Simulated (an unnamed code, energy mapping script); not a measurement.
# MnS in the zinc-blende structure: energy mapping under PBE+U (4 eV), part 3 of 3

Wanted: the magnetic order of MnS in the zinc-blende structure, its couplings and an estimate of its ordering temperature, by PBE+U (4 eV).

PBE with U = 4 eV on Mn d, ortho-atomic projectors; plane waves, U on orthogonalised atomic orbitals unless named otherwise, collinear spin, no spin–orbit coupling.

So far. Step 9 (Parallel start in cell C (6 atoms)): The run ends ferromagnetic. For each magnetic atom its energy differs from the parallel run of the first cell by 0.02 meV, an error that one common reference would have brought in. Step 10 (Order 6: uncompensated ++−, cell C of 6 atoms): The run ends ferrimagnetic, 34.28 meV a magnetic atom below the parallel order of its cell.

## (11) Run 7 (parallel; cell D, 6 atoms)

The parallel order again, as the reference for this cell.

This run holds the same structure in another cell (b 4.068 → 5.754 Å, c 9.966 → 7.047 Å, α 90.0 → 114.1°, β 90.0 → 106.8°, γ 120.0 → 90.0°).

The input, input.yaml:

```yaml
crystal:
  lattice:
    - [0.0, -2.876820651, -2.876820651]
    - [-5.753641302, 0.0, 0.0]
    - [2.876820651, 5.753641302, -2.876820651]
  atoms:
    - { symbol: Mn, position: [0.666666667, 0.666666667, 0.333333333], spin: 4.5 }
    - { symbol: Mn, position: [0.333333333, 0.333333333, 0.666666667], spin: 4.5 }
    - { symbol: Mn, position: [0.0, 0.0, 0.0], spin: 4.5 }
    - { symbol: S, position: [0.166666667, 0.416666667, 0.333333333] }
    - { symbol: S, position: [0.833333333, 0.083333333, 0.666666667] }
    - { symbol: S, position: [0.5, 0.75, 0.0] }
magnetization:
  spin_polarized: true
kpoints:
  mp_grid: { grid: [7, 7, 7] }
hamiltonian:
  xc: pbe
  hubbard:
    sites:
      - { species: Mn, l: d, u_eff: 4.0 }
      - { site: 0, l: d, u_eff: 4.0, starting_ns: [{ spin: up, occupation_matrix: mn1_major }, { spin: down, occupation_matrix: mn1_minor }] }
      - { site: 1, l: d, u_eff: 4.0, starting_ns: [{ spin: up, occupation_matrix: mn1_major }, { spin: down, occupation_matrix: mn1_minor }] }
      - { site: 2, l: d, u_eff: 4.0, starting_ns: [{ spin: up, occupation_matrix: mn1_major }, { spin: down, occupation_matrix: mn1_minor }] }
    projectors: ortho-atomic
    occupation_matrices:
      mn1_major:
        matrix:
          - [0.997, 0.0, 0.0, 0.0, 0.0]
          - [0.0, 0.995, 0.0, 0.0, 0.0]
          - [0.0, 0.0, 0.995, 0.0, 0.0]
          - [0.0, 0.0, 0.0, 0.997, 0.0]
          - [0.0, 0.0, 0.0, 0.0, 0.995]
      mn1_minor:
        matrix:
          - [0.022, 0.0, 0.0, 0.0, 0.0]
          - [0.0, 0.069, 0.0, 0.0, 0.0]
          - [0.0, 0.0, 0.069, 0.0, 0.0]
          - [0.0, 0.0, 0.0, 0.022, 0.0]
          - [0.0, 0.0, 0.0, 0.0, 0.069]
scf:
  occupations: { method: fermi_dirac, width: 0.05 }
output:
  eigenvalues: true
```

Command:

```
dft run input.yaml --threads 4 --pin off --max-ram 8192MiB --backend cpu --events-out ev --progress --plain --runs-dir out
```

Numbers of over 12 decimals in the logs are rounded to 6 here.

The program printed:

```text
[...]
Crystal: 6 atoms, lattice volume = 142.853 Å³
Basis set: ecut = 420 eV, 2811 PW (Γ)
Bands: 46, of which v1, the nominal top of the filled ones, is band 32 counted from 1 (31 counted from 0)
Symmetry: 12 space group operations
[...]
k-points: 64 of 343 (time reversal used)
[...]
Starting moments: Σ|m| = 13.5 μB on 3 of 6 sites
[...]
k-point 0 ↑: bands = [... 28 lower, 1.4671, 1.4671, 2.1340, 2.1340, 3.3243, 3.3243, 4.5916, 4.5916, ... 10 higher]
  k-point 1 ↑: bands = [... 28 lower, 1.2400, 1.5823, 2.1358, 2.4732, 3.3228, 3.5581, 4.2695, 4.9419, ... 10 higher]
  k-point 2 ↑: bands = [... 28 lower, 1.1707, 1.4153, 2.3749, 2.9558, 3.5507, 3.9860, 4.0179, 4.9368, ... 10 higher]
  k-point 63 ↓: bands = [... 28 lower, 8.9000, 9.1716, 9.1717, 9.2123, 9.2123, 9.6311, 9.6311, 9.8512, ... 10 higher]
Occupation matrices written to <dir>
[key lines of the parts left out:]
SCF converged after 13 iterations
Magnetization: 15.0000 μB (39.0000 up, 24.0000 down)
Free energy (F): -14403.550671 eV
Fermi energy:    6.710635 eV
```

It took 30 s on 4 threads of Arm Neoverse V2, shared host; peak memory 0.91 GiB.

The run ends ferromagnetic. For each magnetic atom its energy differs from the parallel run of the first cell by -0.12 meV, an error that one common reference would have brought in.

## (12) Uncompensated ++− start in cell D (6 atoms)

This order reverses 6.67 of the 12 neighbours at 4.07 Å, 2.67 of the 6 neighbours at 5.75 Å and 8 of the 24 neighbours at 7.05 Å, counted for an average magnetic atom.

input.yaml: that of step 11 with these lines changed.

```diff
@@ -8,3 +8,3 @@
     - { symbol: Mn, position: [0.333333333, 0.333333333, 0.666666667], spin: 4.5 }
-    - { symbol: Mn, position: [0.0, 0.0, 0.0], spin: 4.5 }
+    - { symbol: Mn, position: [0.0, 0.0, 0.0], spin: -4.5 }
     - { symbol: S, position: [0.166666667, 0.416666667, 0.333333333] }
@@ -23,3 +23,3 @@
       - { site: 1, l: d, u_eff: 4.0, starting_ns: [{ spin: up, occupation_matrix: mn1_major }, { spin: down, occupation_matrix: mn1_minor }] }
-      - { site: 2, l: d, u_eff: 4.0, starting_ns: [{ spin: up, occupation_matrix: mn1_major }, { spin: down, occupation_matrix: mn1_minor }] }
+      - { site: 2, l: d, u_eff: 4.0, starting_ns: [{ spin: up, occupation_matrix: mn1_minor }, { spin: down, occupation_matrix: mn1_major }] }
     projectors: ortho-atomic
```

The program printed:

```text
[...]
Crystal: 6 atoms, lattice volume = 142.853 Å³
Basis set: ecut = 420 eV, 2811 PW (Γ)
Bands: 46, of which v1, the nominal top of the filled ones, is band 32 counted from 1 (31 counted from 0)
Symmetry: 4 space group operations
[...]
k-points: 64 of 343 (time reversal used)
[...]
Starting moments: Σ|m| = 13.5 μB on 3 of 6 sites
[...]
k-point 0 ↑: bands = [... 28 lower, 3.3616, 3.9055, 4.4312, 5.2956, 5.3279, 5.5564, 7.5429, 8.9977, ... 10 higher]
  k-point 1 ↑: bands = [... 28 lower, 3.4372, 3.8221, 4.5162, 5.0922, 5.2454, 5.5526, 7.8092, 8.9705, ... 10 higher]
  k-point 2 ↑: bands = [... 28 lower, 3.6393, 3.6831, 4.6311, 4.6591, 5.1034, 5.5430, 8.3628, 8.8314, ... 10 higher]
  k-point 63 ↓: bands = [... 28 lower, 4.4411, 8.5402, 8.5960, 8.9580, 8.9839, 9.1117, 9.2928, 9.4354, ... 10 higher]
Occupation matrices written to <dir>
[key lines of the parts left out:]
SCF converged after 14 iterations
Magnetization: 5.0000 μB (34.0000 up, 29.0000 down)
Free energy (F): -14403.718504 eV
Fermi energy:    6.607293 eV
```

Elapsed: 33 s, on 4 threads; peak memory 0.94 GiB; 2.1 min of CPU time.

The run ends ferrimagnetic, 55.94 meV a magnetic atom below the parallel order of its cell.

## (13) Order 9: parallel, cell E of 6 atoms

The parallel order again, as the reference for this cell.

This run holds the same structure in another cell (b 5.754 → 4.068 Å, c 7.047 → 9.097 Å, α 114.1 → 102.9°, β 106.8 → 102.9°).

The input, input.yaml:

```yaml
crystal:
  lattice:
    - [0.0, 2.876820651, 2.876820651]
    - [0.0, 2.876820651, -2.876820651]
    - [-8.630461953, -2.876820651, 0.0]
  atoms:
    - { symbol: Mn, position: [0.0, 0.0, 0.0], spin: 4.5 }
    - { symbol: Mn, position: [0.333333333, 0.333333333, 0.666666667], spin: 4.5 }
    - { symbol: Mn, position: [0.666666667, 0.666666667, 0.333333333], spin: 4.5 }
    - { symbol: S, position: [0.416666667, 0.916666667, 0.833333333] }
    - { symbol: S, position: [0.75, 0.25, 0.5] }
    - { symbol: S, position: [0.083333333, 0.583333333, 0.166666667] }
magnetization:
  spin_polarized: true
kpoints:
  mp_grid: { grid: [7, 7, 7] }
hamiltonian:
  xc: pbe
  hubbard:
    sites:
      - { species: Mn, l: d, u_eff: 4.0 }
      - { site: 0, l: d, u_eff: 4.0, starting_ns: [{ spin: up, occupation_matrix: mn1_major }, { spin: down, occupation_matrix: mn1_minor }] }
      - { site: 1, l: d, u_eff: 4.0, starting_ns: [{ spin: up, occupation_matrix: mn1_major }, { spin: down, occupation_matrix: mn1_minor }] }
      - { site: 2, l: d, u_eff: 4.0, starting_ns: [{ spin: up, occupation_matrix: mn1_major }, { spin: down, occupation_matrix: mn1_minor }] }
    projectors: ortho-atomic
    occupation_matrices:
      mn1_major:
        matrix:
          - [0.997, 0.0, 0.0, 0.0, 0.0]
          - [0.0, 0.995, 0.0, 0.0, 0.0]
          - [0.0, 0.0, 0.995, 0.0, 0.0]
          - [0.0, 0.0, 0.0, 0.997, 0.0]
          - [0.0, 0.0, 0.0, 0.0, 0.995]
      mn1_minor:
        matrix:
          - [0.022, 0.0, 0.0, 0.0, 0.0]
          - [0.0, 0.069, 0.0, 0.0, 0.0]
          - [0.0, 0.0, 0.069, 0.0, 0.0]
          - [0.0, 0.0, 0.0, 0.022, 0.0]
          - [0.0, 0.0, 0.0, 0.0, 0.069]
scf:
  occupations: { method: fermi_dirac, width: 0.05 }
output:
  eigenvalues: true
```

The program printed:

```text
[...]
Crystal: 6 atoms, lattice volume = 142.853 Å³
Basis set: ecut = 420 eV, 2785 PW (Γ)
Bands: 46, of which v1, the nominal top of the filled ones, is band 32 counted from 1 (31 counted from 0)
Symmetry: 24 space group operations
[...]
k-points: 40 of 343 (time reversal used)
[...]
Starting moments: Σ|m| = 13.5 μB on 3 of 6 sites
[...]
k-point 0 ↑: bands = [... 28 lower, 1.1541, 1.1541, 3.4137, 3.4137, 4.3979, 4.3979, 4.3979, 4.3979, ... 10 higher]
  k-point 1 ↑: bands = [... 28 lower, 1.1323, 1.1725, 3.0402, 3.8130, 4.1504, 4.1504, 4.6905, 4.6905, ... 10 higher]
  k-point 2 ↑: bands = [... 28 lower, 1.1580, 1.1858, 2.7256, 3.9689, 3.9689, 4.2225, 5.0068, 5.0068, ... 10 higher]
  k-point 39 ↓: bands = [... 28 lower, 8.8287, 8.9467, 9.2506, 9.2506, 9.3854, 9.3855, 9.5151, 9.5636, ... 10 higher]
Occupation matrices written to <dir>
[key lines of the parts left out:]
SCF converged after 13 iterations
Magnetization: 15.0000 μB (39.0000 up, 24.0000 down)
Free energy (F): -14403.550541 eV
Fermi energy:    6.711713 eV
```

Wall time 20 s (4 threads); peak memory 0.7 GiB.

The run ends ferromagnetic. For each magnetic atom its energy differs from the parallel run of the first cell by -0.08 meV, an error that one common reference would have brought in.

## (14) Uncompensated ++− start in cell E (6 atoms)

This order reverses 5.33 of the 12 neighbours at 4.07 Å, 1.33 of the 6 neighbours at 5.75 Å and 16 of the 24 neighbours at 7.05 Å, counted for an average magnetic atom.

input.yaml: that of step 13 with these lines changed.

```diff
@@ -8,3 +8,3 @@
     - { symbol: Mn, position: [0.333333333, 0.333333333, 0.666666667], spin: 4.5 }
-    - { symbol: Mn, position: [0.666666667, 0.666666667, 0.333333333], spin: 4.5 }
+    - { symbol: Mn, position: [0.666666667, 0.666666667, 0.333333333], spin: -4.5 }
     - { symbol: S, position: [0.416666667, 0.916666667, 0.833333333] }
@@ -23,3 +23,3 @@
       - { site: 1, l: d, u_eff: 4.0, starting_ns: [{ spin: up, occupation_matrix: mn1_major }, { spin: down, occupation_matrix: mn1_minor }] }
-      - { site: 2, l: d, u_eff: 4.0, starting_ns: [{ spin: up, occupation_matrix: mn1_major }, { spin: down, occupation_matrix: mn1_minor }] }
+      - { site: 2, l: d, u_eff: 4.0, starting_ns: [{ spin: up, occupation_matrix: mn1_minor }, { spin: down, occupation_matrix: mn1_major }] }
     projectors: ortho-atomic
```

The program printed:

```text
[...]
Crystal: 6 atoms, lattice volume = 142.853 Å³
Basis set: ecut = 420 eV, 2785 PW (Γ)
Bands: 46, of which v1, the nominal top of the filled ones, is band 32 counted from 1 (31 counted from 0)
Symmetry: 8 space group operations
[...]
k-points: 40 of 343 (time reversal used)
[...]
Starting moments: Σ|m| = 13.5 μB on 3 of 6 sites
[...]
k-point 0 ↑: bands = [... 28 lower, 3.5722, 4.4649, 4.4649, 5.4060, 5.5536, 5.5536, 7.5213, 8.9006, ... 10 higher]
  k-point 1 ↑: bands = [... 28 lower, 3.5609, 4.4828, 4.4828, 5.3063, 5.5470, 5.5470, 7.6651, 8.8848, ... 10 higher]
  k-point 2 ↑: bands = [... 28 lower, 3.5849, 4.5226, 4.5226, 5.0917, 5.5314, 5.5314, 7.9983, 8.8435, ... 10 higher]
  k-point 39 ↓: bands = [... 28 lower, 3.8571, 7.9700, 8.4889, 8.5934, 8.7988, 9.0184, 9.2395, 9.2690, ... 10 higher]
Occupation matrices written to <dir>
[key lines of the parts left out:]
SCF converged after 14 iterations
Magnetization: 5.0000 μB (34.0000 up, 29.0000 down)
Free energy (F): -14403.685137 eV
Fermi energy:    6.612337 eV
```

Elapsed: 22 s, on 4 threads; peak memory 0.73 GiB; 87 s of CPU time.

The run ends ferrimagnetic, 44.87 meV a magnetic atom below the parallel order of its cell.

## (15) The fit

Each energy difference is a sum of couplings weighted by the pairs that the order reverses. A few near shells are fitted to the differences by least squares. Energies are those extrapolated to zero occupation width, not the free energies F.

Energies from the parallel order of the same cell:

```
                      order  atoms  energy (meV a magnetic atom)  moments (μB)  moments kept as typed  opposed neighbours at 4.07, 5.75, 7.05 Å
         parallel in cell A      4                          0.00          4.43                    yes                                   0, 0, 0
   compensated +− in cell A      4                        -50.64          4.39                    yes                                  6, 6, 12
         parallel in cell B      4                          0.00          4.43                    yes                                   0, 0, 0
   compensated +− in cell B      4                        -65.98          4.37                    yes                                  8, 0, 16
         parallel in cell C      6                          0.00          4.43                    yes                                   0, 0, 0
uncompensated ++− in cell C      6                        -34.28  4.39 to 4.41                    yes                                  4, 4, 12
         parallel in cell D      6                          0.00          4.43                    yes                                   0, 0, 0
uncompensated ++− in cell D      6                        -55.94  4.36 to 4.40                    yes                             6.67, 2.67, 8
         parallel in cell E      6                          0.00          4.43                    yes                                   0, 0, 0
uncompensated ++− in cell E      6                        -44.87  4.37 to 4.40                    yes                            5.33, 1.33, 16
```

The Heisenberg fit (each pair counts twice, positive J is ferromagnetic):

```
 pair  distance (Å)  neighbours  J (meV)
Mn–Mn          4.07          12    -4.11
Mn–Mn          5.75           6   -0.105
Mn–Mn          7.05          24  -0.0175
```

Adding the shell at 8.14 Å gives -4.1, -0.098, -0.015 and -0.046 meV and a mean-field temperature of 126 K.

In mean field these couplings order at 124 K, and give a Curie–Weiss temperature of -389 K.

## (16) Ordering temperature by Monte Carlo

Mean field ignores fluctuations and overstates the ordering temperature, so the model is also sampled. The heat capacity peaks where order sets in.

Classical unit spins with these couplings on 8×8×4 copies of a cell that holds the lowest order (512 spins), heat-bath sweeps, cooled from random directions, 1009 sweeps to settle and 3027 measured at each temperature, averaged over 4 runs.

```
T (K)  order along the lowest pattern  net moment  heat capacity (k_B a spin)
 14.9                            0.14        0.01                        1.01
 25.5                            0.14        0.01                        1.10
 41.4                            0.18        0.01                        1.77
 52.0                            0.11        0.01                        1.11
 62.6                            0.09        0.01                        0.83
 78.5                            0.08        0.02                        0.68
 89.1                            0.07        0.02                        0.58
 99.7                            0.07        0.02                        0.48
  110                            0.07        0.02                        0.43
  126                            0.06        0.02                        0.36
  137                            0.06        0.02                        0.33
```

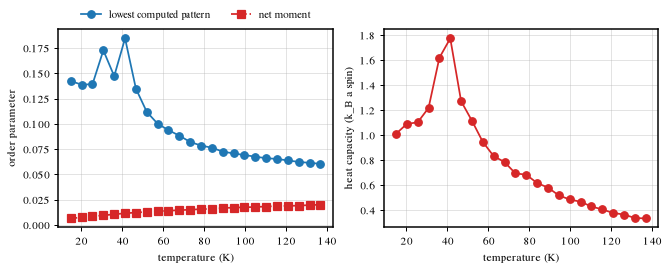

Order parameter and heat capacity against temperature.

The smoothed heat capacity peaks at 39.7 K. The order column follows one pattern alone; equivalent domains or another pattern share the rest.

## (17) Results

| Property | Result |
| --- | --- |
| lowest order tried | compensated +− in cell B |
| largest fitted value, Mn–Mn at 4.07 Å | -4.11 meV |
| ordering temperature, mean field | 124 K |
| heat-capacity peak, Monte Carlo | 39.7 K |

**Reading.** Of the orders tried, MnS in the zinc-blende structure prefers the order “compensated +− in cell B” under PBE+U (4 eV), with 8 of 12 neighbours at 4.07 Å, 0 of 6 neighbours at 5.75 Å and 16 of 24 neighbours at 7.05 Å opposed, and the heat capacity of the fitted model peaks near 40 K (Monte Carlo, classical spins). The model's best pattern is not among the orders that were run. The largest fitted coupling is the Mn–Mn pair at 4.07 Å, antiferromagnetic at -4.1 meV, across a ligand at about 109°. The orders also reverse pairs at 8.14 Å, which are not fitted, so the fitted values hold their part too. With 5 differences for 3 couplings the fit misses by 0.35 meV at most, a small part of the spread. In the fitted orders moments change by up to 1.6 % against the parallel run of the same cell, so their size stays put. Monte Carlo puts the peak at 0.32 of the mean-field temperature, low enough to point to frustration or weakly coupled layers or chains. In tests on simple cubic and body-centred models such peaks lay 5 to 6 % under the bulk value. On cooling, the order along the one computed pattern stays at or under 0.18: the model settles in an equivalent domain, a degenerate mixture or another order. The Curie–Weiss temperature is 9.8 times the peak temperature in size, a mark of frustration. The parallel order holds 5 μB a magnetic atom, spin 2.5; the common factor (S+1)/S would raise the classical 39.7 K to 55.6 K, a correction that often overshoots. The cell was built from a prototype and relaxed; a distortion that needs a larger cell, or another structure that the compound may prefer, is not captured.

[Logs and program files are shortened in this print: banners, set-up blocks, solver, clock and traceback lines can be left out without a mark of their own.]

[Logs are printed without paths, hosts, clocks, repeated set-up lines and the standing remarks that a program may print on its own settings, such as how far it seeks lower states.]

[Hosts, paths, dates, database ids (printed as entryN), source tags and the programs' standing remarks are cut or masked in the printed files.]

[Where a cell is said to come from a database of computed structures, the database is the Materials Project.]
